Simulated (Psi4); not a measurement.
**PBE/def2-TZVP (core potential, sweep point 5) run of SnH4 (SMILES [H][Sn]([H])([H])[H])**

What is the vertical ionisation energy of SnH4 at PBE/def2-TZVP (core potential, sweep point 5)? 

The calculation is run with Psi4 1.11.

10 further runs of the same task are left out: 3 that didn't finish, 7 set aside as unsound or not needed.

## 1. The system as given

SnH4: 5 atoms, total charge 0, spin state singlet. SMILES: `[H][Sn]([H])([H])[H]`. The shape comes from GFN2-xTB, which is rough for such elements, and wasn't checked as a minimum.

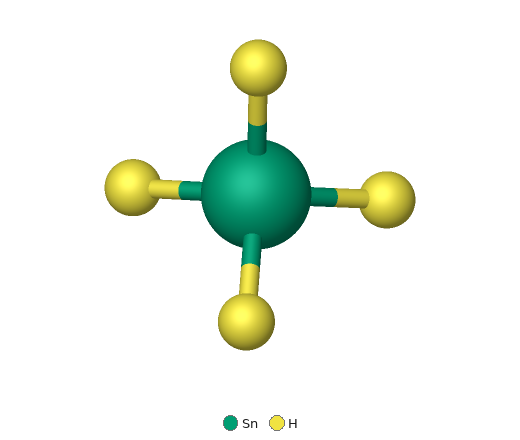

Viewed from a chosen angle; tin teal, hydrogen yellow.

## 2. A single-point energy at PBE/def2-TZVP (core potential, sweep point 5)

calc.in

```
memory 1600 MB

molecule geom {
  Sn    -0.000990    -0.000230    -0.000480
  H      0.011990    -0.018470     1.638220
  H      1.540690     0.010760    -0.554870
  H     -0.779740     1.342080    -0.527140
  H     -0.771950    -1.334140    -0.555740
  symmetry c1
}

set {
  basis def2-TZVP
  puream true
  scf_type pk
  dft_radial_points 75
  dft_spherical_points 302
}

energy("pbe")
```

Run with:

```sh
psi4 -n 1 calc.in calc.out
```

calc.out:

```text
[...]
    !!!  WARNING: ECP capability is in beta. Please check occupations closely.  !!!
[...]
  Running in c1 symmetry.
[...]
  Nuclear repulsion =   29.608922089692939
[...]
  Multiplicity = 1
[...]
  Nalpha       = 13
  Nbeta        = 13
[...]
    Number of basis functions: 74
[...]
 WARNING: Atomic UHF is not converging! Try casting from a smaller basis or call Rob at CCMST.
   -------------------------
[...]
   @RKS iter   1:  -216.41862570272139   -9.54519e-01   9.09399e-03 DIIS/ADIIS
[...]
   @RKS iter   8:  -216.64141993657103   -5.39404e-09   8.09918e-08 DIIS
[...]
    Orbital Energies [Eh]
    ---------------------
    Doubly Occupied:
       1A     -4.886284     2A     -3.266363     3A     -3.266356
       4A     -3.266353     5A     -0.934036     6A     -0.934026
       7A     -0.934005     8A     -0.927858     9A     -0.927852
      10A     -0.485535    11A     -0.294370    12A     -0.294276
      13A     -0.294059
[...]
  @RKS Final Energy:  -216.64141993657103
   => Energetics <=
    Nuclear Repulsion Energy =             29.6089220896929390
    One-Electron Energy =                -437.4719701063643242
    Two-Electron Energy =                 210.7158945307884039
    DFT Exchange-Correlation Energy =     -19.4942664506880483
    Empirical Dispersion Energy =           0.0000000000000000
    VV10 Nonlocal Energy =                  0.0000000000000000
    Total Energy =                       -216.6414199365710260
[...]
 Multipole Moments:
 ------------------------------------------------------------------------------------
     Multipole            Electronic (a.u.)      Nuclear  (a.u.)        Total (a.u.)
 ------------------------------------------------------------------------------------
 L = 1.  Multiply by 2.5417464519 to convert [e a0] to [Debye]
 Dipole X            :         -0.0093246            0.0073764           -0.0019482
 Dipole Y            :         -0.0024109            0.0017137           -0.0006972
 Dipole Z            :         -0.0046540            0.0035615           -0.0010925
 Magnitude           :                                                    0.0023399
[...]
```

It took 11 s on 1 thread of Intel Xeon at 2.50GHz (Skylake/Cascade Lake), shared host; peak memory 0.48 GiB.

## 3. The doublet cation, same level

job.dat

```
memory 1.6 GB

molecule mol {
  1 2
  Sn    -0.000990    -0.000230    -0.000480
  H      0.011990    -0.018470     1.638220
  H      1.540690     0.010760    -0.554870
  H     -0.779740     1.342080    -0.527140
  H     -0.771950    -1.334140    -0.555740
  symmetry c1
}

set basis def2-TZVP
set reference uks
set puream true
set scf_type pk
set dft_radial_points 75
set dft_spherical_points 302
set maxiter 150

energy_value, wavefunction = energy('pbe', return_wfn=True)
```

Run with:

```sh
psi4 job.dat job.out -n 1
```

job.out:

```text
[...]
    !!!  WARNING: ECP capability is in beta. Please check occupations closely.  !!!
[...]
  Running in c1 symmetry.
[...]
  Nuclear repulsion =   29.608922089692939
[...]
  Multiplicity = 2
[...]
  Nalpha       = 13
  Nbeta        = 12
[...]
    Number of basis functions: 74
[...]
 WARNING: Atomic UHF is not converging! Try casting from a smaller basis or call Rob at CCMST.
   -------------------------
[...]
   @UKS iter   1:  -216.08119389371876   -6.17088e-01   7.69082e-03 DIIS/ADIIS
[...]
   @UKS iter  47:  -216.22452242081434   -2.28392e-07   3.26957e-07 DIIS
[...]
   @S^2 Observed:                7.544375637E-01
[...]
    Orbital Energies [Eh]
    ---------------------
    Alpha Occupied:
       1A     -5.173560     2A     -3.558137     3A     -3.551315
       4A     -3.551310     5A     -1.223610     6A     -1.223598
       7A     -1.218801     8A     -1.217380     9A     -1.210053
      10A     -0.765555    11A     -0.574385    12A     -0.567077
      13A     -0.566923
    Alpha Virtual:
      14A     -0.231327    15A     -0.223661    16A     -0.221710
      17A     -0.221507    18A     -0.105730    19A     -0.100670
      20A     -0.095412    21A     -0.095075    22A     -0.095036
      23A     -0.053500    24A      0.084666    25A      0.084773
[...]
  @UKS Final Energy:  -216.22452242081434
   => Energetics <=
    Nuclear Repulsion Energy =             29.6089220896929390
    One-Electron Energy =                -430.1181060031612446
    Two-Electron Energy =                 203.4885593609066632
    DFT Exchange-Correlation Energy =     -19.2038978682527208
    Empirical Dispersion Energy =           0.0000000000000000
    VV10 Nonlocal Energy =                  0.0000000000000000
    Total Energy =                       -216.2245224208143384
[...]
 Multipole Moments:
 ------------------------------------------------------------------------------------
     Multipole            Electronic (a.u.)      Nuclear  (a.u.)        Total (a.u.)
 ------------------------------------------------------------------------------------
 L = 1.  Multiply by 2.5417464519 to convert [e a0] to [Debye]
 Dipole X            :         -0.0032841            0.0073764            0.0040922
 Dipole Y            :         -0.0009616            0.0017137            0.0007521
 Dipole Z            :          0.0002607            0.0035615            0.0038222
 Magnitude           :                                                    0.0056499
[...]
```

It took 44 s on 1 thread of Intel Xeon at 2.50GHz (Skylake/Cascade Lake), shared host; peak memory 0.48 GiB.

## 4. Summary of results

Level: PBE/def2-TZVP (core potential, sweep point 5).

| quantity | value |
| --- | --- |
| singlet SnH4: total energy | -216.64142 Eh |
| singlet SnH4: dipole moment | 0.01 D |
| singlet SnH4: HOMO energy | -8.00 eV |
| singlet SnH4: LUMO energy | 0.23 eV |
| singlet SnH4: HOMO–LUMO gap | 8.23 eV |
| doublet cation: total energy | -216.22452 Eh |
| doublet cation: HOMO energy (highest over α and β) | -14.79 eV |
| doublet cation: LUMO energy (lowest over α and β) | -14.73 eV |
| doublet cation: ⟨S²⟩ | 0.754 |
| vertical ionisation energy (to the doublet cation) | 11.344 eV |

What this shows: The vertical ionisation energy comes to 11.34 eV (262 kcal/mol). The negative HOMO energy of the first species, 8.00 eV, lies 3.34 eV below that difference.
